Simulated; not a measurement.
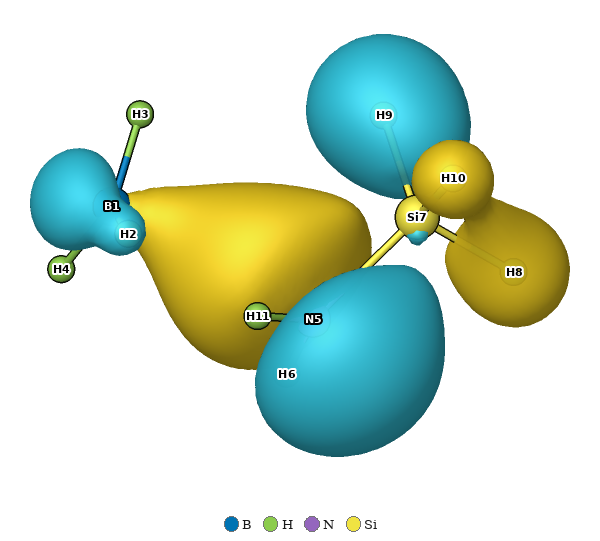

BH3···H5NSi. The HOMO at ±0.08 Å⁻³ᐟ² (yellow and cyan are the two phases), seen at a tilt.

Not at a stationary point (largest force 0.9 eV/Å).

Method: RKS BLYP-D4/6-31G* in the program.

The calculation's input:

```
crystal:
  periodic: [false, false, false]
  atoms:
    - { symbol: B, position_ang: [0.0, 0.0, 0.0] }
    - { symbol: H, position_ang: [0.0, 0.0, 1.54] }
    - { symbol: H, position_ang: [1.0305, 0.0, -0.595] }
    - { symbol: H, position_ang: [-1.0305, 0.0, -0.595] }
    - { symbol: "N", position_ang: [0.0773, -1.7539, 0.5833] }
    - { symbol: H, position_ang: [-0.441, -2.5119, 0.0539] }
    - { symbol: Si, position_ang: [1.0434, -2.1779, 2.0663] }
    - { symbol: H, position_ang: [1.2276, -3.6248, 2.1308] }
    - { symbol: H, position_ang: [2.3474, -1.5244, 2.0018] }
    - { symbol: H, position_ang: [0.3313, -1.7252, 3.2578] }
    - { symbol: H, position_ang: [0.0395, -0.8969, 1.5631] }
basis:
  gaussian: { orbitals: "6-31G*" }
hamiltonian:
  xc: blyp
  dispersion: d4
relax:
  f_tol: 0.15
  max_steps: 25
  restrain:
    - { distance: [0, 4], at: 2.75, k: 30.0 }
    - { distance: [10, 1], at: 1.86, k: 30.0 }
    - { distance: [0, 1], at: 1.19, k: 30.0 }
    - { distance: [10, 4], at: 1.06, k: 30.0 }
output:
  orbitals: {}
```

Launched as:

```sh
dft run input.yaml --threads 1 --pin off --max-ram 2048MiB --backend cpu --events-out ev --progress --plain --runs-dir out
```

The fields are those of the run's last geometry, not of the input's.

> What is the character of this orbital?

Its weight (Hirshfeld) is mainly on N5 (about 60 %) and H9 (about 10 %). Its energy is −5.93 eV.

Run time: the BLYP-D4/6-31G* relaxation behind this (11 atoms in its input) needed 42 s on one thread of Intel Xeon Platinum 8259CL (Skylake/Cascade Lake), with a peak memory of 0.16 GiB. The host was shared with other jobs. The program was a development build.
